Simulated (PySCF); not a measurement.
**C2H7AsBP: NMR shifts at several levels of theory**

How much do the NMR shifts of C2H7AsBP (`C#C[B@@H-](P)[AsH3+]`) depend on the level of theory, and what does each level cost?

Computed with PySCF 2.14.0, with density-fitted response routines of our own, on a single molecule in the gas phase. Atoms are numbered from 0 throughout.

### 1 The molecule as given

12 atoms, charge 0, multiplicity 1; geometry from: PBE0-D3(BJ)/def2-SVP.

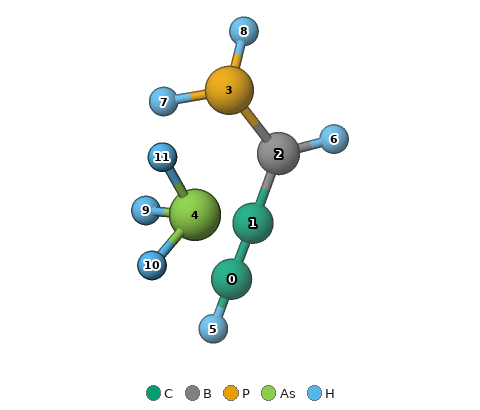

The starting geometry (carbon teal, boron grey, phosphorus amber, arsenic green, hydrogen blue), atoms numbered.

The optimised geometry no longer has the bonds of the starting formula, so what follows describes that rearranged structure.

### 2 NMR shieldings: HF/pcSseg-1

The job: settings as JSON, then the geometry in Å.

```
{"job": {"kind": "nmr", "xc": "HF", "basis": "pcSseg-1", "pop": false}, "charge": 0, "multiplicity": 1}
C     -0.910793     2.372666    -0.303971
C     -1.242991     1.344517     0.263692
B     -1.650448     0.061896     0.949052
P     -1.029634    -1.608117     0.339379
As     2.412758    -0.234948     0.027428
H     -0.622799     3.285951    -0.793652
H     -2.271031     0.092502     1.984509
H     -1.122223    -1.482588    -1.071929
H     -2.156044    -2.439120     0.578652
H      1.502181    -0.117999    -1.188783
H      3.603008     0.332009    -0.745570
H      2.798329    -1.667820    -0.322543
```

Method: GIAO HF/pcSseg-1 NMR shielding, non-relativistic, gas phase.

Command:

```console
> OMP_NUM_THREADS=1 python probes_run.py task.json out
```

The driver reads the jobs from task.json and runs them one after another.

The program printed:

```text
final grid: 96232 points
cycle   1  E = -2678.9739683633  dE = -6.807e-01  |g| = 5.039e-01  |ddm| = 2.962e+00
cycle   2  E = -2679.0375500309  dE = -6.358e-02  |g| = 1.919e-01  |ddm| = 6.263e-01
cycle   3  E = -2679.0439708273  dE = -6.421e-03  |g| = 6.521e-02  |ddm| = 2.109e-01
cycle   4  E = -2679.0453873842  dE = -1.417e-03  |g| = 1.925e-02  |ddm| = 1.149e-01
cycle   5  E = -2679.0455419249  dE = -1.545e-04  |g| = 7.440e-03  |ddm| = 3.261e-02
cycle   6  E = -2679.0455734862  dE = -3.156e-05  |g| = 3.008e-03  |ddm| = 1.071e-02
cycle   7  E = -2679.0455837798  dE = -1.029e-05  |g| = 1.228e-03  |ddm| = 8.093e-03
cycle   8  E = -2679.0455863983  dE = -2.618e-06  |g| = 5.743e-04  |ddm| = 4.018e-03
cycle   9  E = -2679.0455870588  dE = -6.605e-07  |g| = 2.508e-04  |ddm| = 1.811e-03
cycle  10  E = -2679.0455871893  dE = -1.305e-07  |g| = 8.294e-05  |ddm| = 9.062e-04
cycle  11  E = -2679.0455872001  dE = -1.081e-08  |g| = 2.506e-05  |ddm| = 2.867e-04
cycle  12  E = -2679.0455872009  dE = -7.667e-10  |g| = 8.192e-06  |ddm| = 8.573e-05
converged SCF energy = -2679.0455872009

GIAO shielding tensors (ppm)
atom      isotropic    diamagn.    paramagn.     s11        s22        s33       span
  0 C       37.282     266.325    -229.042      3.287     26.189     82.371     79.084
  1 C      115.178     257.622    -142.444    -11.373      1.551    355.357    366.730
  2 B       39.809     194.170    -154.361    -57.148     33.484    143.090    200.238
  3 P      505.980     966.630    -460.650    418.272    509.796    589.872    171.600
  4 As    1958.739    2876.545    -917.806   1910.030   1969.245   1996.942     86.912
  5 H       25.384      31.768      -6.384     23.671     24.481     27.999      4.328
  6 H       24.476      27.551      -3.075     20.322     25.570     27.536      7.215
  7 H       28.617      31.026      -2.409     24.453     27.512     33.884      9.431
  8 H       28.506      29.210      -0.704     23.863     25.729     35.925     12.062
  9 H       29.147      31.824      -2.677     22.862     24.932     39.647     16.784
 10 H       29.113      29.233      -0.120     21.992     23.437     41.910     19.919
 11 H       29.043      29.318      -0.275     21.796     24.516     40.816     19.020
```

It took 8.6 s on 1 thread of Arm Neoverse V1, shared host; peak memory 0.94 GiB.

The references, computed at this level on geometries of the same kind, shield at (ppm): 1H TMS 31.69, 13C TMS 190.8, 31P H3PO4 356.2, 11B BF3·OEt2 115.3, 75As AsH3 1983. Their shielding less the atom's gives the shift. The references are single molecules in the gas phase, so shifts against H2O, NH3, PH3, H3PO4 or CFCl3 are not on the usual liquid scales and can be off by tens of ppm. Shifts against hydride references such as AlH4− lie on their own scale. Each atom is listed at this fixed geometry, with no averaging over motion; a spectrum would average atoms that exchange fast.

| atoms | σ (ppm) | δ (ppm) |
| --- | --- | --- |
| C0 | 37.3 | 153.6 |
| C1 | 115.2 | 75.7 |
| H6 | 24.48 | 7.21 |
| H5 | 25.38 | 6.30 |
| H8 | 28.51 | 3.18 |
| H7 | 28.62 | 3.07 |
| H11 | 29.04 | 2.64 |
| H10 | 29.11 | 2.57 |
| H9 | 29.15 | 2.54 |
| B2 | 39.8 | 75.5 |
| P3 | 506.0 | -149.8 |
| As4 | 1959 | 24 |

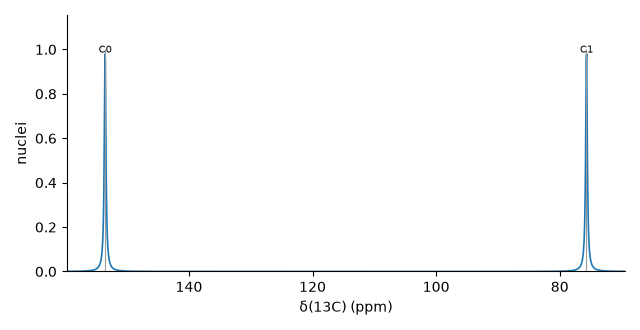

13C lines at the computed shifts, without couplings. Lines are broadened to a width of 0.31 ppm (Lorentzian).

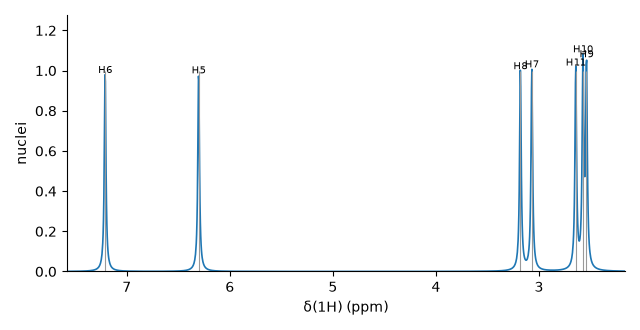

1H lines at the computed shifts, without couplings. Lines are broadened to a width of 0.02 ppm (Lorentzian).

### 3 NMR shieldings: LDA/pcSseg-1

Settings changed since step 2:

```diff
@@ -1,2 +1,2 @@
-{"job": {"kind": "nmr", "xc": "HF", "basis": "pcSseg-1", "pop": false}, "charge": 0, "multiplicity": 1}
+{"job": {"kind": "nmr", "xc": "LDA", "basis": "pcSseg-1", "pop": false}, "charge": 0, "multiplicity": 1}
 C     -0.910793     2.372666    -0.303971
```

Method: GIAO LDA/pcSseg-1 NMR shielding, non-relativistic, gas phase.

The program printed:

```text
coarse grid: 46592 points
cycle   1  E = -2676.4961694579  dE = -7.438e-01  |g| = 9.903e-01  |ddm| = 3.105e+00
cycle   2  E = -2676.3832810860  dE =  1.129e-01  |g| = 1.016e+00  |ddm| = 1.451e+00
cycle   3  E = -2676.4564144059  dE = -7.313e-02  |g| = 6.680e-01  |ddm| = 1.340e+00
cycle   4  E = -2676.5743676203  dE = -1.180e-01  |g| = 1.456e-01  |ddm| = 5.146e-01
cycle   5  E = -2676.5783698834  dE = -4.002e-03  |g| = 6.514e-02  |ddm| = 2.143e-01
cycle   6  E = -2676.5798226893  dE = -1.453e-03  |g| = 1.651e-02  |ddm| = 9.958e-02
cycle   7  E = -2676.5799093002  dE = -8.661e-05  |g| = 4.450e-03  |ddm| = 2.573e-02
cycle   8  E = -2676.5799156522  dE = -6.352e-06  |g| = 1.216e-03  |ddm| = 6.536e-03
final grid: 96232 points
cycle   9  E = -2676.5799052914  dE =  1.170e-06  |g| = 2.165e-03  |ddm| = 4.711e-03
cycle  10  E = -2676.5798996617  dE =  5.630e-06  |g| = 4.534e-03  |ddm| = 8.404e-03
cycle  11  E = -2676.5799067465  dE = -7.085e-06  |g| = 9.620e-04  |ddm| = 5.653e-03
cycle  12  E = -2676.5799069990  dE = -2.525e-07  |g| = 2.698e-04  |ddm| = 8.886e-04
cycle  13  E = -2676.5799070201  dE = -2.104e-08  |g| = 3.137e-05  |ddm| = 2.765e-04
cycle  14  E = -2676.5799070204  dE = -3.129e-10  |g| = 8.165e-06  |ddm| = 4.998e-05
converged SCF energy = -2676.5799070204

GIAO shielding tensors (ppm)
atom      isotropic    diamagn.    paramagn.     s11        s22        s33       span
  0 C       27.055     262.122    -235.067     -4.244     14.330     71.078     75.322
  1 C       70.149     256.171    -186.022    -34.260    -29.249    273.957    308.217
  2 B       15.630     196.982    -181.352    -94.787      7.484    134.193    228.979
  3 P      414.771     969.254    -554.482    240.489    460.400    543.425    302.936
  4 As    1869.942    2876.654   -1006.711   1770.774   1904.602   1934.451    163.677
  5 H       24.938      31.778      -6.840     23.644     24.212     26.958      3.314
  6 H       22.929      27.085      -4.156     17.699     24.672     26.415      8.716
  7 H       26.894      29.952      -3.058     23.215     25.320     32.148      8.932
  8 H       26.737      27.717      -0.980     22.597     24.156     33.457     10.859
  9 H       28.393      30.551      -2.157     22.007     24.181     38.992     16.985
 10 H       28.283      28.048       0.235     21.149     22.523     41.178     20.029
 11 H       28.402      28.231       0.171     21.157     23.804     40.244     19.087
```

Wall time 17 s (1 thread of Arm Neoverse V1, shared host); peak memory 0.94 GiB.

Key values: δ C0 153.7, C1 110.6, B2 77.3, P3 -138.9, H6 7.90, H5 5.89 ppm.

### 4 NMR shieldings: PBE/pcSseg-1

Settings changed since step 3:

```diff
@@ -1,2 +1,2 @@
-{"job": {"kind": "nmr", "xc": "LDA", "basis": "pcSseg-1", "pop": false}, "charge": 0, "multiplicity": 1}
+{"job": {"kind": "nmr", "xc": "PBE", "basis": "pcSseg-1", "pop": false}, "charge": 0, "multiplicity": 1}
 C     -0.910793     2.372666    -0.303971
```

Method: GIAO PBE/pcSseg-1 NMR shielding, non-relativistic, gas phase.

The program printed:

```text
coarse grid: 46592 points
cycle   1  E = -2681.4321713032  dE = -7.334e-01  |g| = 9.199e-01  |ddm| = 3.126e+00
cycle   2  E = -2681.3320377254  dE =  1.001e-01  |g| = 9.581e-01  |ddm| = 1.363e+00
cycle   3  E = -2681.4044767537  dE = -7.244e-02  |g| = 6.063e-01  |ddm| = 1.251e+00
cycle   4  E = -2681.5008025937  dE = -9.633e-02  |g| = 1.400e-01  |ddm| = 4.695e-01
cycle   5  E = -2681.5048092086  dE = -4.007e-03  |g| = 5.587e-02  |ddm| = 2.029e-01
cycle   6  E = -2681.5059096702  dE = -1.100e-03  |g| = 1.292e-02  |ddm| = 8.646e-02
cycle   7  E = -2681.5059617409  dE = -5.207e-05  |g| = 3.741e-03  |ddm| = 2.093e-02
cycle   8  E = -2681.5059664335  dE = -4.693e-06  |g| = 9.808e-04  |ddm| = 5.527e-03
final grid: 96232 points
cycle   9  E = -2681.5059784464  dE =  6.852e-07  |g| = 1.727e-03  |ddm| = 3.840e-03
cycle  10  E = -2681.5059747363  dE =  3.710e-06  |g| = 3.816e-03  |ddm| = 6.399e-03
cycle  11  E = -2681.5059791771  dE = -4.441e-06  |g| = 1.032e-03  |ddm| = 4.156e-03
cycle  12  E = -2681.5059794808  dE = -3.037e-07  |g| = 1.704e-04  |ddm| = 9.117e-04
cycle  13  E = -2681.5059794898  dE = -9.039e-09  |g| = 2.289e-05  |ddm| = 2.190e-04
cycle  14  E = -2681.5059794900  dE = -1.455e-10  |g| = 5.626e-06  |ddm| = 3.593e-05
converged SCF energy = -2681.5059794900

GIAO shielding tensors (ppm)
atom      isotropic    diamagn.    paramagn.     s11        s22        s33       span
  0 C       36.296     260.641    -224.345      4.151     21.813     82.925     78.774
  1 C       76.974     256.154    -179.181    -23.813    -19.323    274.057    297.870
  2 B       23.427     196.998    -173.571    -80.378     16.874    133.785    214.163
  3 P      430.737     968.916    -538.179    285.091    463.537    543.582    258.491
  4 As    1849.137    2876.705   -1027.568   1763.908   1878.538   1904.964    141.056
  5 H       25.415      32.846      -7.431     23.971     24.633     27.640      3.669
  6 H       23.518      27.277      -3.759     18.518     25.200     26.838      8.321
  7 H       27.508      30.527      -3.019     23.823     26.100     32.601      8.778
  8 H       27.386      28.245      -0.859     23.257     24.934     33.966     10.710
  9 H       28.865      31.216      -2.350     22.642     24.810     39.144     16.502
 10 H       28.786      28.684       0.101     21.797     23.248     41.312     19.514
 11 H       28.879      28.885      -0.005     21.781     24.479     40.378     18.597
```

It took 20 s on 1 thread of Arm Neoverse V1, shared host; peak memory 0.94 GiB.

In short: δ C0 143.7, C1 103.1, B2 71.3, P3 -135.1, H6 7.68, H5 5.78 ppm.

### 5 NMR shieldings: BLYP/pcSseg-1

Settings changed since step 4:

```diff
@@ -1,2 +1,2 @@
-{"job": {"kind": "nmr", "xc": "PBE", "basis": "pcSseg-1", "pop": false}, "charge": 0, "multiplicity": 1}
+{"job": {"kind": "nmr", "xc": "BLYP", "basis": "pcSseg-1", "pop": false}, "charge": 0, "multiplicity": 1}
 C     -0.910793     2.372666    -0.303971
```

Level: GIAO BLYP/pcSseg-1 NMR shielding, non-relativistic, gas phase.

The program printed:

```text
coarse grid: 46592 points
cycle   1  E = -2682.0807874115  dE = -7.331e-01  |g| = 9.438e-01  |ddm| = 3.127e+00
cycle   2  E = -2681.9789041109  dE =  1.019e-01  |g| = 9.922e-01  |ddm| = 1.399e+00
cycle   3  E = -2682.0657091010  dE = -8.680e-02  |g| = 5.833e-01  |ddm| = 1.260e+00
cycle   4  E = -2682.1531547086  dE = -8.745e-02  |g| = 1.476e-01  |ddm| = 4.571e-01
cycle   5  E = -2682.1576682966  dE = -4.514e-03  |g| = 5.756e-02  |ddm| = 2.057e-01
cycle   6  E = -2682.1587986470  dE = -1.130e-03  |g| = 1.304e-02  |ddm| = 8.557e-02
cycle   7  E = -2682.1588509459  dE = -5.230e-05  |g| = 3.721e-03  |ddm| = 2.160e-02
cycle   8  E = -2682.1588556069  dE = -4.661e-06  |g| = 1.005e-03  |ddm| = 5.643e-03
final grid: 96232 points
cycle   9  E = -2682.1588491758  dE =  6.507e-07  |g| = 1.690e-03  |ddm| = 4.008e-03
cycle  10  E = -2682.1588463370  dE =  2.839e-06  |g| = 3.311e-03  |ddm| = 6.439e-03
cycle  11  E = -2682.1588500634  dE = -3.726e-06  |g| = 7.198e-04  |ddm| = 4.201e-03
cycle  12  E = -2682.1588502022  dE = -1.388e-07  |g| = 1.947e-04  |ddm| = 6.495e-04
cycle  13  E = -2682.1588502132  dE = -1.099e-08  |g| = 2.345e-05  |ddm| = 2.038e-04
cycle  14  E = -2682.1588502133  dE = -1.573e-10  |g| = 5.649e-06  |ddm| = 3.654e-05
converged SCF energy = -2682.1588502133

GIAO shielding tensors (ppm)
atom      isotropic    diamagn.    paramagn.     s11        s22        s33       span
  0 C       34.638     260.224    -225.586      0.326     19.157     84.430     84.103
  1 C       73.828     255.760    -181.932    -28.458    -24.512    274.453    302.911
  2 B       20.513     196.623    -176.110    -83.518     15.256    129.801    213.318
  3 P      415.313     968.748    -553.435    277.658    444.524    523.756    246.098
  4 As    1804.552    2875.834   -1071.282   1726.623   1830.473   1856.561    129.938
  5 H       25.748      33.116      -7.368     24.279     24.966     27.998      3.719
  6 H       23.889      27.700      -3.811     18.987     25.559     27.122      8.135
  7 H       27.867      30.926      -3.059     24.218     26.627     32.757      8.539
  8 H       27.774      28.450      -0.677     23.709     25.446     34.165     10.456
  9 H       29.069      31.515      -2.446     22.965     25.119     39.124     16.159
 10 H       29.005      28.972       0.032     22.144     23.600     41.270     19.126
 11 H       29.094      29.168      -0.074     22.117     24.813     40.353     18.236
```

Wall time 20 s (1 thread of Arm Neoverse V1, shared host); peak memory 0.94 GiB.

This run: δ C0 140.7, C1 101.5, B2 72.3, P3 -129.8, H6 7.47, H5 5.61 ppm.

### 6 Shielding tensors: BP86/pcSseg-1

Settings changed since step 5:

```diff
@@ -1,2 +1,2 @@
-{"job": {"kind": "nmr", "xc": "BLYP", "basis": "pcSseg-1", "pop": false}, "charge": 0, "multiplicity": 1}
+{"job": {"kind": "nmr", "xc": "BP86", "basis": "pcSseg-1", "pop": false}, "charge": 0, "multiplicity": 1}
 C     -0.910793     2.372666    -0.303971
```

With the program's defaults for keys left out, this is: GIAO BP86/pcSseg-1 NMR shielding, non-relativistic, gas phase.

The program printed:

```text
coarse grid: 46592 points
cycle   1  E = -2682.3958293158  dE = -7.318e-01  |g| = 9.147e-01  |ddm| = 3.112e+00
cycle   2  E = -2682.3010924332  dE =  9.474e-02  |g| = 9.480e-01  |ddm| = 1.305e+00
cycle   3  E = -2682.3711205952  dE = -7.003e-02  |g| = 5.927e-01  |ddm| = 1.197e+00
cycle   4  E = -2682.4633313782  dE = -9.221e-02  |g| = 1.378e-01  |ddm| = 4.611e-01
cycle   5  E = -2682.4672847472  dE = -3.953e-03  |g| = 5.320e-02  |ddm| = 1.962e-01
cycle   6  E = -2682.4682834675  dE = -9.987e-04  |g| = 1.222e-02  |ddm| = 8.216e-02
cycle   7  E = -2682.4683297379  dE = -4.627e-05  |g| = 3.516e-03  |ddm| = 1.985e-02
cycle   8  E = -2682.4683339542  dE = -4.216e-06  |g| = 9.204e-04  |ddm| = 5.256e-03
final grid: 96232 points
cycle   9  E = -2682.4683245312  dE =  6.136e-07  |g| = 1.635e-03  |ddm| = 3.538e-03
cycle  10  E = -2682.4683210467  dE =  3.485e-06  |g| = 3.697e-03  |ddm| = 5.878e-03
cycle  11  E = -2682.4683251579  dE = -4.111e-06  |g| = 1.013e-03  |ddm| = 3.816e-03
cycle  12  E = -2682.4683254568  dE = -2.989e-07  |g| = 1.513e-04  |ddm| = 9.143e-04
cycle  13  E = -2682.4683254640  dE = -7.186e-09  |g| = 2.064e-05  |ddm| = 1.990e-04
cycle  14  E = -2682.4683254641  dE = -1.419e-10  |g| = 5.262e-06  |ddm| = 3.303e-05
converged SCF energy = -2682.4683254641

GIAO shielding tensors (ppm)
atom      isotropic    diamagn.    paramagn.     s11        s22        s33       span
  0 C       36.585     261.480    -224.895      3.498     21.346     84.911     81.413
  1 C       77.305     255.916    -178.611    -23.265    -19.169    274.350    297.615
  2 B       24.598     196.768    -172.170    -77.966     18.433    133.327    211.293
  3 P      430.008     969.004    -538.996    287.081    461.574    541.369    254.288
  4 As    1841.462    2876.849   -1035.387   1755.837   1871.356   1897.192    141.355
  5 H       25.501      32.695      -7.194     24.016     24.701     27.785      3.769
  6 H       23.635      27.431      -3.796     18.731     25.273     26.900      8.169
  7 H       27.610      30.637      -3.027     23.918     26.229     32.683      8.764
  8 H       27.485      28.309      -0.824     23.346     25.025     34.083     10.738
  9 H       28.890      31.314      -2.424     22.684     24.848     39.137     16.453
 10 H       28.812      28.702       0.110     21.833     23.288     41.315     19.482
 11 H       28.904      28.912      -0.008     21.813     24.513     40.387     18.574
```

Wall time 20 s (1 thread of Arm Neoverse V1, shared host); peak memory 0.94 GiB.

Key values: δ C0 143.2, C1 102.4, B2 70.7, P3 -135.5, H6 7.63, H5 5.76 ppm.

### 7 Shielding tensors: OPBE/pcSseg-1

Settings changed since step 6:

```diff
@@ -1,2 +1,2 @@
-{"job": {"kind": "nmr", "xc": "BP86", "basis": "pcSseg-1", "pop": false}, "charge": 0, "multiplicity": 1}
+{"job": {"kind": "nmr", "xc": "OPBE", "basis": "pcSseg-1", "pop": false}, "charge": 0, "multiplicity": 1}
 C     -0.910793     2.372666    -0.303971
```

Level: GIAO OPBE/pcSseg-1 NMR shielding, non-relativistic, gas phase.

The program printed:

```text
coarse grid: 46592 points
cycle   1  E = -2682.6495506652  dE = -7.458e-01  |g| = 7.263e-01  |ddm| = 3.150e+00
cycle   2  E = -2682.5665692776  dE =  8.298e-02  |g| = 7.498e-01  |ddm| = 1.282e+00
cycle   3  E = -2682.6132794361  dE = -4.671e-02  |g| = 5.778e-01  |ddm| = 1.157e+00
cycle   4  E = -2682.7022838014  dE = -8.900e-02  |g| = 1.272e-01  |ddm| = 4.433e-01
cycle   5  E = -2682.7062927580  dE = -4.009e-03  |g| = 4.389e-02  |ddm| = 1.895e-01
cycle   6  E = -2682.7069844296  dE = -6.917e-04  |g| = 1.081e-02  |ddm| = 7.232e-02
cycle   7  E = -2682.7070232705  dE = -3.884e-05  |g| = 3.269e-03  |ddm| = 1.747e-02
cycle   8  E = -2682.7070268150  dE = -3.545e-06  |g| = 8.151e-04  |ddm| = 4.771e-03
final grid: 96232 points
cycle   9  E = -2682.7070384286  dE =  4.672e-07  |g| = 1.483e-03  |ddm| = 3.390e-03
cycle  10  E = -2682.7070349754  dE =  3.453e-06  |g| = 3.700e-03  |ddm| = 5.193e-03
cycle  11  E = -2682.7070389120  dE = -3.937e-06  |g| = 9.117e-04  |ddm| = 3.372e-03
cycle  12  E = -2682.7070391680  dE = -2.560e-07  |g| = 1.258e-04  |ddm| = 9.400e-04
cycle  13  E = -2682.7070391735  dE = -5.522e-09  |g| = 1.410e-05  |ddm| = 1.770e-04
cycle  14  E = -2682.7070391735  dE = -6.276e-11  |g| = 4.491e-06  |ddm| = 2.318e-05
converged SCF energy = -2682.7070391735

GIAO shielding tensors (ppm)
atom      isotropic    diamagn.    paramagn.     s11        s22        s33       span
  0 C       47.558     260.024    -212.465     16.177     31.799     94.699     78.522
  1 C       86.792     256.913    -170.121     -9.181     -4.883    274.441    283.622
  2 B       34.889     196.858    -161.969    -61.543     28.256    137.953    199.496
  3 P      456.471     969.279    -512.808    323.563    485.167    560.683    237.121
  4 As    1856.593    2879.196   -1022.603   1773.516   1886.136   1910.127    136.611
  5 H       25.405      33.505      -8.100     23.825     24.528     27.864      4.039
  6 H       23.548      26.744      -3.196     18.651     25.172     26.820      8.169
  7 H       27.492      30.407      -2.915     23.759     26.057     32.660      8.901
  8 H       27.390      28.276      -0.886     23.193     24.951     34.025     10.833
  9 H       28.836      31.187      -2.351     22.611     24.790     39.109     16.498
 10 H       28.806      28.673       0.133     21.816     23.336     41.265     19.449
 11 H       28.869      28.902      -0.032     21.774     24.520     40.314     18.540
```

It took 20 s on 1 thread of Arm Neoverse V1, shared host; peak memory 0.94 GiB.

This run: δ C0 137.6, C1 98.3, B2 65.4, P3 -132.6, H6 7.68, H5 5.82 ppm.

(Part 1 of 2 ends here.)
